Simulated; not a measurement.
Cu: geometry relaxation

System: Cu (Fm-3m, 1 atom in the cell).
Method: DFT, r2SCAN, PAW with the program's default frozen-core files, scalar-relativistic, no spin polarisation.

The structure was built on a prototype by a generator; it need not be a known phase. It belongs to a series of runs on one base structure; here: bulk cell relaxed. Figures and captions count atoms from 1; the log counts them from 0 in places.

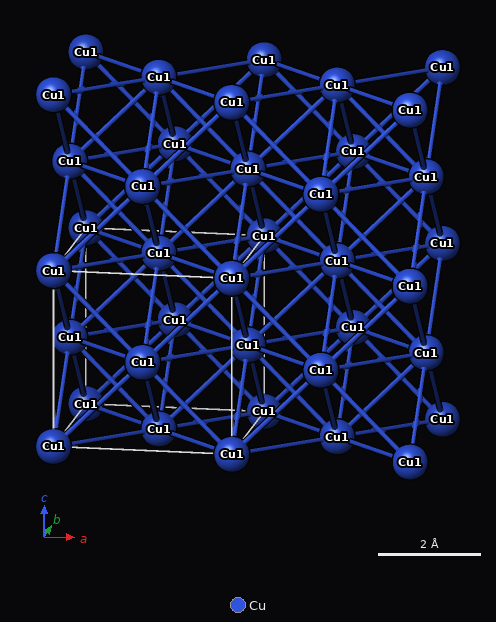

The structure as given in the input (ball-and-stick view of the cell 4 times as large as that of the calculation, set on its symmetry axes, repeated 2 × 1 × 2, seen slightly off an axis; atoms are numbered from 1 in the order of the input). Near neighbours in the crystal (not all of them lie inside the picture): Cu has 12 Cu at 2.53 Å.

## Key numbers

- outcome: converged
- space group (tolerance 0.01 Å): Fm-3m (225)
- electrons treated: 19
- free energy: −6631.2378 eV
- Fermi energy: 17.312 eV
- pressure: −0.03 GPa
- final volume: 11.44 Å³
- largest force (length of the vector) at the end: under 0.001 eV/Å
- final cell: a = 2.529 Å, b = 2.529 Å, c = 2.529 Å, α = 60.00°, β = 60.00°, γ = 60.00°
- hardware: 2 threads of Arm Neoverse V2, 24 GiB of memory available, shared host
- wall time: 5.3 s (CPU time 9.8 s)
- peak memory: 0.39 GiB

## The input
```yaml
crystal:
  lattice:
    - [0.0, 1.7881422212, 1.7881422212]
    - [1.7881422212, 0.0, 1.7881422212]
    - [1.7881422212, 1.7881422212, 0.0]
  atoms:
    - { symbol: Cu, position: [0.0, 0.0, 0.0] }
kpoints:
  mp_grid: { grid: [21, 21, 21] }
scf:
  occupations: { method: fermi_dirac, width: 0.05 }
hamiltonian:
  xc: r2scan
  pseudopotentials: { kind: paw }
output:
  forces: true
  stress: true
  write_density: true
  write_potential: true
  elf: true
  volumetric_format: npy
relax:
  f_tol: 0.005
  max_steps: 40
  cell: {}
```

Launched with:
```bash
dft run input.yaml --threads 2 --pin off --max-ram 4096MiB --backend cpu --events-out ev --progress --plain --runs-dir out
```

## Output
```
Engine: dft, aarch64-unknown-linux-gnu
Pseudopotentials: kind: paw
Pseudopotential: Cu, paw, valence charge 19, recommended cutoff 500 eV (meta_gga), Cu.paw
Functional definition: r2SCAN
  parameter k0 = 0.174
  parameter k1 = 0.065
  parameter a1 = 4.9479
  exchange = r2scan_x(k0 = k0, k1 = k1, a1 = a1)
  correlation = r2scan_c
Crystal: 1 atoms, lattice volume = 11.435 Å³
Basis set: ecut = 500 eV, 283 PW (Γ), exchange–correlation on 80×80×80 points (64 copies of the dense FFT grid, shifted against one another)
Bands: 14, of which v1, the nominal top of the filled ones, is band 10 counted from 1 (9 counted from 0)
Symmetry: 48 space group operations
Space group: Fm-3m (ITA 225), of the structure as read, at distance tolerance 2.3e-5 Å
k-points: 286 of 9261
Non-local potential: Cu, projectors of the file, l = 0: 3, l = 1: 2, l = 2: 3, l = 3: 1
PAW form: soft (Blöchl's): semilocal exchange-correlation on the pseudo side does not see the compensation charge
PAW frozen core: Cu, regenerated for the run's functional (the file was generated under x = pbe(κ = 0.804, μ = 0.2195149727645171), c = pbe(β = 0.06672455060314922))
PAW one-centre angular grid: Cu, 590 points (default); XC on 160 Gauss nodes
Initial density: superposition of atomic densities (neutral atoms: chi_scale 0, normalization atom), corrected by the library's trained network
Initial wavefunctions: pseudopotential atomic-orbital guess
Functional: x = r2scan, c = r2scan; τ floored in thin density (d = 2e-4 eV/Å³)
SCF iter   1: F=—  HF=-6631.255605 eV  |F-HF|=—  |Δ(HF+E_count)|=         —  Δρ=3.98e-2  dr2=9.87e-2  dr2_τ=7.49e-4  ethr=1.77e-3  ⟨swp⟩=5.5  Hψ=20311  notcnv=0
preconditioner: auto → none  [metal: Δε(μ)=0.007 eV  Ē_g=18.360 eV  σ=0.050 eV  W_gap=0.04  n_scr=0 (ndim 8)  ℏωp=36.4 eV  f_vac=0.000  D(μ)=0.38/eV (n_scr^D=0)]
SCF iter   2: F=—  HF=-6631.266327 eV  |F-HF|=—  |Δ(HF+E_count)|=   1.07e-2  Δρ=3.83e-2  dr2=9.02e-2  dr2_τ=1.06e-3  ethr=5.19e-4  ⟨swp⟩=3.1  Hψ=9614  notcnv=0  defer=81
SCF iter   3: F=—  HF=-6631.237859 eV  |F-HF|=—  |Δ(HF+E_count)|=   2.85e-2  Δρ=4.75e-3  dr2=1.47e-3  dr2_τ=1.03e-5  ethr=4.75e-4  ⟨swp⟩=2.3  Hψ=6841  notcnv=0  defer=81
SCF iter   4: F=—  HF=-6631.237783 eV  |F-HF|=—  |Δ(HF+E_count)|=   7.58e-5  Δρ=3.17e-4  dr2=1.00e-5  dr2_τ=5.54e-7  ethr=7.73e-6  ⟨swp⟩=1.3  Hψ=4968  notcnv=0  defer=81
SCF iter   5: F=—  HF=-6631.237789 eV  |F-HF|=—  |Δ(HF+E_count)|=   6.54e-6  Δρ=1.53e-4  dr2=1.30e-6  dr2_τ=2.55e-8  ethr=5.28e-8  ⟨swp⟩=2.2  Hψ=5357  notcnv=0  defer=81
SCF iter   6: F=—  HF=-6631.237792 eV  |F-HF|=—  |Δ(HF+E_count)|=   2.93e-6  Δρ=4.27e-5  dr2=1.34e-7  dr2_τ=1.15e-9  ethr=6.86e-9  ⟨swp⟩=2.0  Hψ=5538  notcnv=0  defer=81
SCF iter   7: F=-6631.237792 eV  HF=-6631.237792 eV  |F-HF|=9.00e-11  |Δ(HF+E_count)|=   2.08e-8  Δρ=1.31e-6  dr2=6.26e-11  dr2_τ=8.25e-12  ethr=5.26e-10  ⟨swp⟩=7.4  Hψ=20480  notcnv=0
SCF 1 converged in 7 iterations: F = -6631.237792 eV  dr2 = 6.26e-11
  greatest PAW one-centre occupation: 1.000 electrons in one spin orbital (limit 2), on the Cu atom at site 0 (counted from 0), in its partial waves of l = 0
relax step   1: F+E_penalty+E_count = -6631.23779233 eV  Δ(F+E_penalty+E_count) = +0.000e0 eV  max|allowed force component| = 0.000e0 eV/Å  Δτ_max = 0.0000 Å  P = -0.026 GPa  Ω = 11.435 Å³  (7 SCF iters, dr2 threshold 1.00e-7 eV, accepted)
Initial density: handed on by an earlier stage of this run
Initial wavefunctions: pseudopotential atomic-orbital guess (no wavefunctions were taken with the density)
iter 1 solved again at ethr=4.38e-11 eV; its pass at ethr=3.10e-3 eV (dr2=8.32e-9 eV) is discarded
SCF iter   1: F=—  HF=-6631.237792 eV  |F-HF|=—  |Δ(HF+E_count)|=         —  Δρ=1.19e-6  dr2=4.88e-11  dr2_τ=8.07e-12  ethr=4.38e-11  ⟨swp⟩=4.1  Hψ=35386  notcnv=0
preconditioner: auto → none  [metal: Δε(μ)=0.014 eV  Ē_g=18.147 eV  σ=0.050 eV  W_gap=0.07  n_scr=0 (ndim 8)  ℏωp=36.4 eV  f_vac=0.000  D(μ)=0.36/eV (n_scr^D=0)]
SCF iter   2: F=—  HF=-6631.237792 eV  |F-HF|=—  |Δ(HF+E_count)|=  6.73e-11  Δρ=1.07e-6  dr2=5.36e-11  dr2_τ=1.03e-12  ethr=1.00e-12  ⟨swp⟩=1.2  Hψ=4293  notcnv=0
SCF iter   3: F=—  HF=-6631.237792 eV  |F-HF|=—  |Δ(HF+E_count)|=  7.82e-11  Δρ=1.81e-6  dr2=2.05e-10  dr2_τ=1.16e-12  ethr=1.00e-12  ⟨swp⟩=2.0  Hψ=5562  notcnv=0  recentre
SCF iter   4: F=-6631.237792 eV  HF=-6631.237792 eV  |F-HF|=2.73e-12  |Δ(HF+E_count)|=  5.64e-11  Δρ=1.89e-7  dr2=2.19e-12  dr2_τ=1.04e-14  ethr=1.00e-12  ⟨swp⟩=4.0  Hψ=17221  notcnv=0
SCF 2 converged in 4 iterations: F = -6631.237792 eV  dr2 = 2.19e-12
relax step   2: F+E_penalty+E_count = -6631.23779233 eV  Δ(F+E_penalty+E_count) = -9.095e-12 eV  max|allowed force component| = 0.000e0 eV/Å  Δτ_max = 0.0000 Å  P = -0.026 GPa  Ω = 11.435 Å³  stress off target by 2.62e-2 GPa  SCF on the basis re-selected at this cell (its energy is not comparable with the rows above)  (4 SCF iters)
```

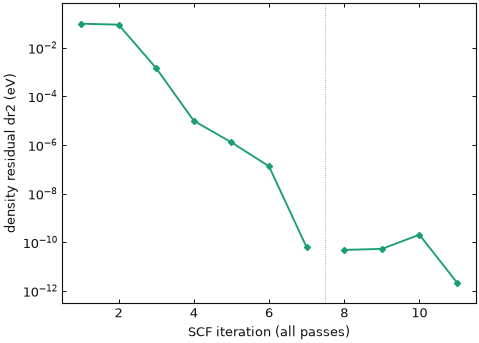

Convergence of the self-consistent field: density residual dr2 against the SCF iteration. The dotted lines part the SCF passes of the relaxation: geometry steps, rejected trials and re-solves on a re-selected basis. The passes take 7 and 4 iterations.

```
basis re-selected at this cell: Δ(F+E_penalty+E_count) = -9.095e-12 eV, ΔP = +0.000 GPa vs the last step (what re-selecting the basis moved, of the pressure what is left beyond the Pulay correction that the steps carried, after the strain that the cell walked since its last selection, with what the two solves' SCF thresholds leave and, on support functions, any second-order correction that the steps lacked; it is no measure of the basis error at this ecutwfc). This SCF's stress stands 2.62e-2 GPa from its target on what of the cell is left free (relax.cell.stress_tol is 5.00e-2 GPa) and its largest allowed force component is 0.00e0 eV/Å (relax.f_tol is 5.00e-3 eV/Å): within both
SCF converged after 4 iterations
Free energy (F): -6631.237792 eV
Harris-Foulkes:  -6631.237792 eV  (|F-HF|=2.73e-12)
Internal energy: -6631.234857 eV  (E = F + TS)
E sigma→0 (E₀):  -6631.236324 eV
Entropy (-TS):   -0.002936 eV (-2.936 meV/atom)
Fermi energy:    17.312092 eV
--- Per-component energies (eV) ---
  E_band       = -374.726192
  E_kinetic    = 300.014710
  E_local      = -4001.054398  (includes V_loc(G=0)·N_el)
  E_nonlocal   = 395.283622
  E_hartree    = 1768.944671
  E_xc         = -83.944292
  E_vxc        = -124.892012  (∫ρ·V_xc dr)
  E_paw        = -1678.038309  (= ΣΔE_a)
  E_vpaw       = -490.960504  (= ΣTr[D̂ρ^β])
  E_aug_tail   = 0.000154  (compensation charges beyond the density's cutoff)
  E_vtau       = 8.993016  (kinetic-family band-sum trace: ∫τ·v_τ [+ j·A + Jᵃ·Aᵃ] dr)
  E_ewald      = -3332.139908
  E_core_change = -0.301108  (= ΣΔE_core)
  E_smearing   = -0.002936  (= −TS)
  E_closure    = 0.000000  (closes the sum)
  Σ components = -6631.237792   (vs F -6631.237792, Δ=0.00e0)
--- Forces (eV/Å), atoms counted from 1 ---
  atom   1  Cu    -0.00000000     0.00000000     0.00000000
  max |Σ_I F_I| component: 1.07e-31 eV/Å
--- Stress (GPa, compression-positive) ---
       -0.026166      -0.000000       0.000000
       -0.000000      -0.026166       0.000000
        0.000000       0.000000      -0.026166
  P = ⅓ Tr σ = -0.0262 GPa (-0.262 kbar)
--- Band table (eV; the first three rows and the last of 286) ---
  k-point 0: bands = ["-99.2633", "-55.0163", "-55.0163", "-55.0163", "7.2746", "14.0463", "14.0463", "14.0463", "14.9102", "14.9102", "40.9165", "44.0148", "44.0148", "44.0148"]
  k-point 1: bands = ["-99.2630", "-55.0191", "-55.0167", "-55.0167", "7.3629", "14.0266", "14.0634", "14.0634", "14.9032", "14.9032", "40.4952", "42.7399", "43.7101", "43.7101"]
  k-point 2: bands = ["-99.2619", "-55.0272", "-55.0179", "-55.0179", "7.6255", "13.9715", "14.1096", "14.1096", "14.8872", "14.8872", "38.6837", "41.8896", "43.1136", "43.1136"]
  k-point 285: bands = ["-99.2418", "-55.1024", "-55.0964", "-55.0638", "12.7956", "13.3831", "13.5553", "14.8702", "15.6862", "23.0955", "24.2293", "26.2684", "27.0867", "46.3519"]
--- Relaxed structure (1 steps of the walk, 1 accepted, 1 SCFs on fresh bases) ---
  F+E_penalty+E_count = -6631.23779233 eV   max|allowed force component| = 0.000e0 eV/Å   (the final SCF, on the basis selected at the relaxed cell)
  cell:  # Å, volume = 11.4350 Å³
    - [0.0, 1.7881422212, 1.7881422212]
    - [1.7881422212, 0.0, 1.7881422212]
    - [1.7881422212, 1.7881422212, 0.0]
  atoms:
    - { symbol: Cu, position: [0.0, 0.0, 0.0] }
```

## File rho_z.tsv
```
# z_ang	rho[e/angstrom^3]
# format = dft-planar-average/11
# lattice	0.000000000	1.788142221	1.788142221
# lattice	1.788142221	0.000000000	1.788142221
# lattice	1.788142221	1.788142221	0.000000000
# sites	1
# site	29	0.000000000	0.000000000	0.000000000
0.000000	4.818113e0
0.126441	4.415897e0
0.252881	3.434945e0
0.379322	2.338887e0
0.505763	1.465000e0
0.632204	8.971710e-1
0.758644	5.697534e-1
0.885085	3.923750e-1
1.011526	3.023286e-1
1.137967	2.634968e-1
1.264407	2.534880e-1
1.390848	2.634968e-1
1.517289	3.023286e-1
1.643730	3.923750e-1
1.770170	5.697534e-1
1.896611	8.971710e-1
2.023052	1.465000e0
2.149493	2.338887e0
2.275933	3.434945e0
2.402374	4.415897e0
```

## File v_z.tsv
```
# z_ang	v_es[eV]	v_tot[eV]
# format = dft-planar-average/11
# xc	r2scan
# density_cutoff_ev	2000
# datasets	Cu=:simpson_from_first_knot:soft:shift=0
# lattice	0.000000000	1.788142221	1.788142221
# lattice	1.788142221	0.000000000	1.788142221
# lattice	1.788142221	1.788142221	0.000000000
# sites	1
# site	29	0.000000000	0.000000000	0.000000000
0.000000	-3.432908e-1	-1.581763e1
0.126441	3.677612e-3	-1.535023e1
0.252881	1.048591e0	-1.389376e1
0.379322	2.790075e0	-1.148800e1
0.505763	5.177640e0	-8.325946e0
0.632204	8.034823e0	-4.684949e0
0.758644	1.102126e1	-1.036378e0
0.885085	1.369691e1	2.166712e0
1.011526	1.568504e1	4.631016e0
1.137967	1.680650e1	6.080895e0
1.264407	1.713823e1	6.512672e0
1.390848	1.680650e1	6.080895e0
1.517289	1.568504e1	4.631016e0
1.643730	1.369691e1	2.166712e0
1.770170	1.102126e1	-1.036378e0
1.896611	8.034823e0	-4.684949e0
2.023052	5.177640e0	-8.325946e0
2.149493	2.790075e0	-1.148800e1
2.275933	1.048591e0	-1.389376e1
2.402374	3.677612e-3	-1.535023e1
```

## Trajectory as extended XYZ (Å, eV, eV/Å), 2 frames, from step=1 to step=2
```
1
Lattice="0.0000 1.7881 1.7881 1.7881 0.0000 1.7881 1.7881 1.7881 0.0000" Properties=species:S:1:pos:R:3:forces:R:3 step=1 energy=-6631.23779 pressure_GPa=-0.03
Cu    0.0000    0.0000    0.0000    0.0000   0.0000   0.0000
1
Lattice="0.0000 1.7881 1.7881 1.7881 0.0000 1.7881 1.7881 1.7881 0.0000" Properties=species:S:1:pos:R:3:forces:R:3 step=2 energy=-6631.23779 pressure_GPa=-0.03
Cu    0.0000    0.0000    0.0000    0.0000   0.0000   0.0000
```

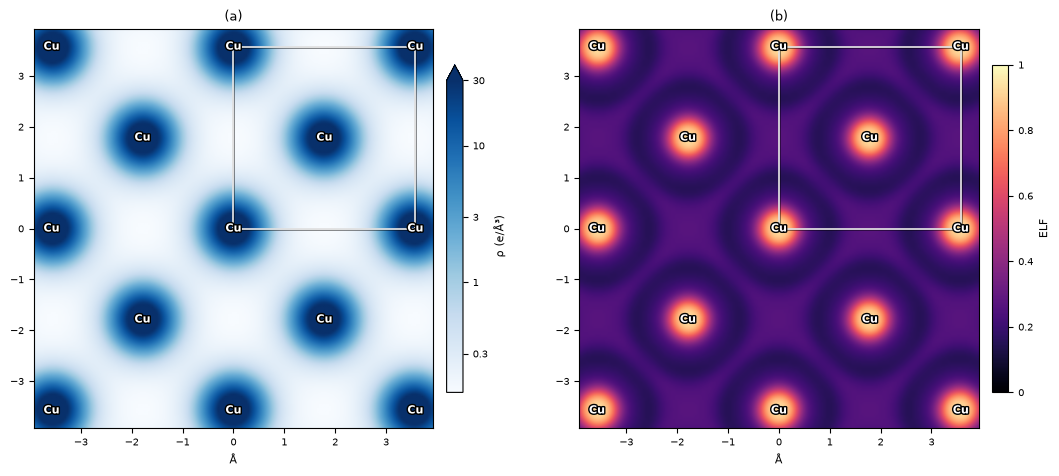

(a) valence pseudo-density; (b) ELF on the (010) plane of the conventional cell. Cu–Cu (2.53 Å): ρ is about 0.28 e/Å³ halfway; the ELF is about 0.20 at the midpoint (no localised pair between them). Away from the nuclei the density in this plane falls to 0.16 e/Å³ at its lowest. The strong features right at Cu lie inside the PAW spheres (semicore, d or f shells) and say nothing about bonding. Core electrons are frozen (PAW), so the fields are smoothed inside the atomic spheres.

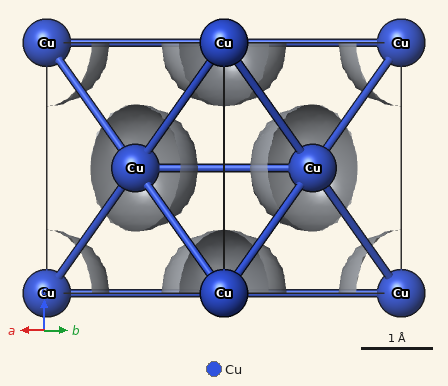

Isosurface of the valence electron density at 0.6 e/Å³ (grey), seen along [110]. Sticks mark near contacts. The outline is the cell set on symmetry axes. At this value the density breaks into separate islands; it holds about 85 % of the electrons treated as valence (semicore included). It is pinched off along the Cu–Cu (2.53 Å) contacts. On the grid the lowest density along these lines, outside the cores, is 0.28 e/Å³ (Cu–Cu, 2.53 Å).
